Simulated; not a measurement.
```xyz
12
charge 0, multiplicity 1
Ga   -1.2971   -0.3092    0.8578
O     0.6918    0.4819    0.6158
C     0.8889    1.4130   -0.4515
H    -1.3042   -0.5056    2.4158
H    -2.0619    0.8766    0.1586
H     1.2260   -0.3043    0.4511
As   -0.9823   -2.3451   -0.4803
H     0.2691    2.2782   -0.2291
H     1.9374    1.7126   -0.4918
H     0.5794    0.9839   -1.4075
H     0.3513   -2.6779    0.1875
H    -0.2982   -1.6038   -1.6262
```

Work out the structure from the coordinates.

Formula CH8AsGaO. The point group is C1. Coordination: 1 Ga tetrahedral; 1 O trigonal pyramidal; 1 C tetrahedral; 1 As trigonal pyramidal.

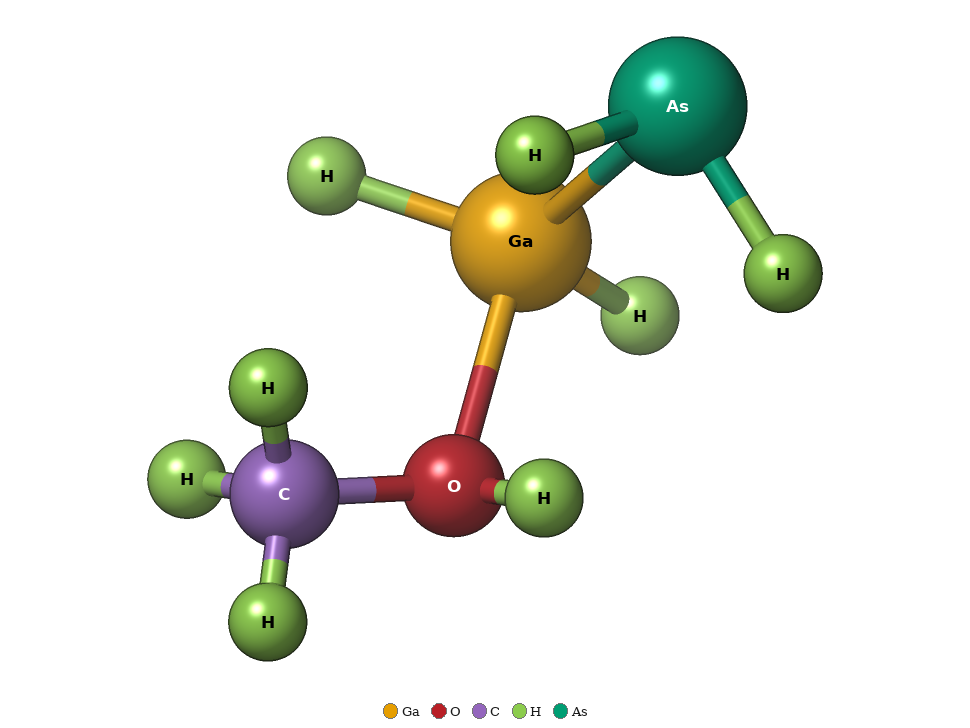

(Drawn from a calculation with the program.)
